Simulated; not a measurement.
# Nudged elastic band, with input and output: BSiNH$_{8}$ (part 2 of 2)

Continued. System: BSiNH$_{8}$. Method: RKS BLYP-D4/6-31G*. It belongs to a series of runs on one base structure; here: band between the two ends.

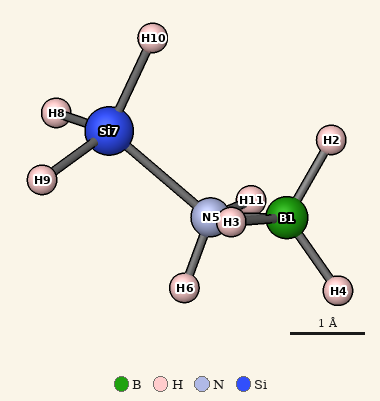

Figure 1. The input geometry (ball-and-stick view, seen at a tilt; atoms are numbered from 1 in the order of the input).

**The last band as extended XYZ, continued**
```
11
Properties=species:S:1:pos:R:3:forces:R:3 image=3 energy=-10172.15328
B     0.1019   -0.0291    0.2355   -0.0596   0.3057  -0.0175
H    -0.8367    0.5067    0.8287    0.1344   0.2693  -0.1789
H     1.1712    0.3865    0.6185    0.1508  -0.0201  -0.0937
H    -0.0927   -0.1120   -0.9532    0.1696  -0.0253  -0.0811
N    -0.0822   -1.6289    0.8833   -0.1576   0.1347   0.1032
H    -0.4692   -2.2931    0.2013   -0.0019   0.1046  -0.0189
Si    1.1850   -2.3291    1.9796   -0.0271   0.0470   0.0332
H     0.7795   -3.7277    2.3308   -0.0051   0.0307   0.0048
H     2.5213   -2.3603    1.3220   -0.1086   0.0649  -0.1201
H     1.2096   -1.4726    3.1923   -0.0176   0.0339   0.0242
H    -0.8620   -1.1553    1.3681   -0.0774  -0.9455   0.3449
11
Properties=species:S:1:pos:R:3:forces:R:3 image=4 energy=-10171.11653
B     0.0821   -0.1908    0.2803   -0.0072  -0.0026   0.0036
H    -0.9908    0.2924    0.9807    0.0017  -0.0022  -0.0012
H     1.0025    0.4412    0.7276    0.0002  -0.0008   0.0008
H    -0.2457   -0.0641   -0.8685    0.0016   0.0002  -0.0008
N     0.0300   -1.7111    0.8197    0.0092  -0.0013   0.0004
H    -0.4202   -2.3660    0.1766   -0.0023   0.0007   0.0015
Si    1.2484   -2.3435    1.9256   -0.0007   0.0030  -0.0033
H     0.9005   -3.7635    2.2485   -0.0005   0.0003  -0.0001
H     2.6341   -2.3006    1.3567    0.0001  -0.0012  -0.0008
H     1.2290   -1.5202    3.1723   -0.0010  -0.0005   0.0015
H    -0.8443   -0.6888    1.1874   -0.0011   0.0045  -0.0016
11
Properties=species:S:1:pos:R:3:forces:R:3 image=5 energy=-10172.80963
B     0.5160   -0.5484   -0.1720    0.0076  -0.0034   0.0038
H    -1.9906    0.5249    2.1131   -0.0104  -0.0038   0.0074
H     1.3180    0.2465    0.2481    0.0037   0.0022  -0.0109
H    -0.1880   -0.2971   -1.1141   -0.0011  -0.0021  -0.0050
N     0.4113   -1.8011    0.4745    0.0267  -0.0158   0.0258
H    -0.2697   -2.4721    0.1084   -0.0008   0.0101  -0.0028
Si    1.3969   -2.3419    1.8531   -0.0151   0.0001  -0.0403
H     0.8956   -3.6953    2.2484   -0.0044   0.0035   0.0053
H     2.8411   -2.4463    1.4827   -0.0007   0.0003   0.0040
H     1.2641   -1.4005    3.0037    0.0003   0.0031   0.0064
H    -1.5691    0.0165    1.7612   -0.0057   0.0059   0.0063
11
Properties=species:S:1:pos:R:3:forces:R:3 image=6 energy=-10172.83748
B     0.6069   -0.7949   -0.4487    0.0109  -0.0042   0.0075
H    -1.8838    0.5422    2.3824    0.0189  -0.0153  -0.0180
H     1.6777   -0.2476   -0.4202   -0.0104  -0.0019   0.0003
H    -0.1981   -0.5703   -1.3142   -0.0031   0.0012  -0.0006
N     0.2886   -1.7281    0.5674   -0.0027   0.0018  -0.0048
H    -0.6312   -2.1764    0.5029    0.0072   0.0034  -0.0004
Si    1.3227   -2.2467    1.9136    0.0020  -0.0014   0.0017
H     1.7367   -3.6780    1.7555   -0.0038   0.0074   0.0020
H     2.5248   -1.3674    1.9203   -0.0043  -0.0065   0.0005
H     0.5790   -2.1297    3.2078    0.0050   0.0010  -0.0054
H    -1.3978    0.1818    1.9402   -0.0196   0.0145   0.0174
```

The run was set up as follows.

**The input**
```yaml
crystal:
  periodic: [false, false, false]
  atoms:
    - { symbol: B, position_ang: [-0.000924, -0.080449, 0.369074] }
    - { symbol: H, position_ang: [-0.479334, 0.484087, 1.333799] }
    - { symbol: H, position_ang: [1.193001, 0.129743, 0.222191] }
    - { symbol: H, position_ang: [-0.643665, 0.037724, -0.657019] }
    - { symbol: "N", position_ang: [-0.093168, -1.732783, 0.763855] }
    - { symbol: H, position_ang: [0.055722, -2.279142, -0.096271] }
    - { symbol: Si, position_ang: [1.177843, -2.12324, 2.019471] }
    - { symbol: H, position_ang: [0.88859, -3.476276, 2.596537] }
    - { symbol: H, position_ang: [2.478078, -2.145211, 1.303371] }
    - { symbol: H, position_ang: [1.09943, -1.084455, 3.074184] }
    - { symbol: H, position_ang: [-1.050072, -1.944998, 1.077808] }
basis:
  gaussian: { orbitals: "6-31G*" }
hamiltonian:
  xc: blyp
  dispersion: d4
neb:
  order_check: false
  images: 5
  f_tol: 0.05
  max_iterations: 60
  final_atoms:
    - { symbol: B, position_ang: [0.6069045, -0.79488041, -0.44866382] }
    - { symbol: H, position_ang: [-1.88375139, 0.54218399, 2.38241431] }
    - { symbol: H, position_ang: [1.67770101, -0.24758983, -0.42020102] }
    - { symbol: H, position_ang: [-0.19813942, -0.57032664, -1.31421764] }
    - { symbol: "N", position_ang: [0.28859391, -1.72805764, 0.56735208] }
    - { symbol: H, position_ang: [-0.63119781, -2.17641132, 0.50289442] }
    - { symbol: Si, position_ang: [1.32274318, -2.24672602, 1.91359511] }
    - { symbol: H, position_ang: [1.73666962, -3.67799064, 1.75547847] }
    - { symbol: H, position_ang: [2.52479161, -1.36736235, 1.92032902] }
    - { symbol: H, position_ang: [0.57897376, -2.12968549, 3.20784574] }
    - { symbol: H, position_ang: [-1.39778797, 0.18184634, 1.94017332] }
  initial_path:
    images:
      - { positions_ang: [[-0.000924, -0.080449, 0.369074], [-0.479334, 0.484087, 1.333799], [1.193001, 0.129743, 0.222191], [-0.643665, 0.037724, -0.657019], [-0.093168, -1.732783, 0.763855], [0.055722, -2.279142, -0.096271], [1.177843, -2.12324, 2.019471], [0.88859, -3.476276, 2.596537], [2.478078, -2.145211, 1.303371], [1.09943, -1.084455, 3.074184], [-1.050072, -1.944998, 1.077808]] }
      - { positions_ang: [[0.01042419, -0.0520859, 0.2438052], [-0.31180268, 0.32594321, 1.40027529], [1.15106734, 0.08048224, -0.0502235], [-0.76022311, 0.03296414, -0.64080652], [-0.03833533, -1.73803911, 0.7034157], [-0.11576432, -2.35198984, -0.04679097], [1.12495382, -2.1445197, 2.03733825], [0.98364949, -3.52990927, 2.44545365], [2.43087335, -1.95019795, 1.54056874], [0.83586222, -1.29505658, 3.13562968], [-0.68520399, -1.59259125, 1.23833448]] }
      - { positions_ang: [[0.02177238, -0.02372279, 0.11853641], [-0.14427137, 0.16779942, 1.46675159], [1.10913369, 0.03122149, -0.322638], [-0.87678121, 0.02820428, -0.62459405], [0.01649734, -1.74329522, 0.64297639], [-0.28725063, -2.42483769, 0.00268906], [1.07206465, -2.1657994, 2.05520551], [1.07870898, -3.58354254, 2.29437031], [2.3836687, -1.75518489, 1.77776647], [0.57229445, -1.50565816, 3.19707535], [-0.32033597, -1.24018449, 1.39886095]] }
      - { positions_ang: [[0.03312057, 0.00464031, -0.00673239], [0.02325995, 0.00965563, 1.53322788], [1.06720003, -0.01803927, -0.59505249], [-0.99333932, 0.02344441, -0.60838157], [0.07133001, -1.74855133, 0.58253709], [-0.45873695, -2.49768553, 0.05216909], [1.01917547, -2.1870791, 2.07307276], [1.17376847, -3.63717581, 2.14328696], [2.33646405, -1.56017184, 2.01496421], [0.30872667, -1.71625975, 3.25852103], [0.04453204, -0.88777774, 1.55938743]] }
      - { positions_ang: [[0.22438188, -0.2618666, -0.15404286], [-0.6124105, 0.18716508, 1.81629002], [1.27070036, -0.09455612, -0.53676867], [-0.72827269, -0.17447927, -0.84366026], [0.14375131, -1.7417201, 0.57747542], [-0.51622391, -2.39059413, 0.20241087], [1.12036471, -2.2069614, 2.01991354], [1.36140219, -3.65078075, 2.01401746], [2.3992399, -1.49590201, 1.98341915], [0.39880904, -1.85406833, 3.24162927], [-0.4362413, -0.53123638, 1.68631606]] }
      - { positions_ang: [[0.41564319, -0.5283735, -0.30135334], [-1.24808094, 0.36467454, 2.09935217], [1.47420069, -0.17107298, -0.47848485], [-0.46320606, -0.37240296, -1.07893895], [0.21617261, -1.73488887, 0.57241375], [-0.57371086, -2.28350273, 0.35265264], [1.22155395, -2.22684371, 1.96675433], [1.54903591, -3.66438569, 1.88474797], [2.46201576, -1.43163218, 1.95187408], [0.4888914, -1.99187691, 3.22473751], [-0.91701464, -0.17469502, 1.81324469]] }
      - { positions_ang: [[0.6069045, -0.79488041, -0.44866382], [-1.88375139, 0.54218399, 2.38241431], [1.67770101, -0.24758983, -0.42020102], [-0.19813942, -0.57032664, -1.31421764], [0.28859391, -1.72805764, 0.56735208], [-0.63119781, -2.17641132, 0.50289442], [1.32274318, -2.24672602, 1.91359511], [1.73666962, -3.67799064, 1.75547847], [2.52479161, -1.36736235, 1.92032902], [0.57897376, -2.12968549, 3.20784574], [-1.39778797, 0.18184634, 1.94017332]] }
```

Command:
```bash
dft run input.yaml --threads 1 --pin off --max-ram 2048MiB --backend cpu --events-out ev --progress --plain --runs-dir out
```

**Summary**

```tsv
quantity	value
outcome	converged
highest image above the start	1.427 eV
highest image above the end	1.721 eV
hardware	1 thread of Intel Xeon @ 2.50GHz (Skylake/Cascade Lake), 32 GiB of memory available, shared host
wall time	7.2 min
peak memory	0.14 GiB
```

**Remarks**

Whether the highest image is a saddle point, and of what order, was not checked.
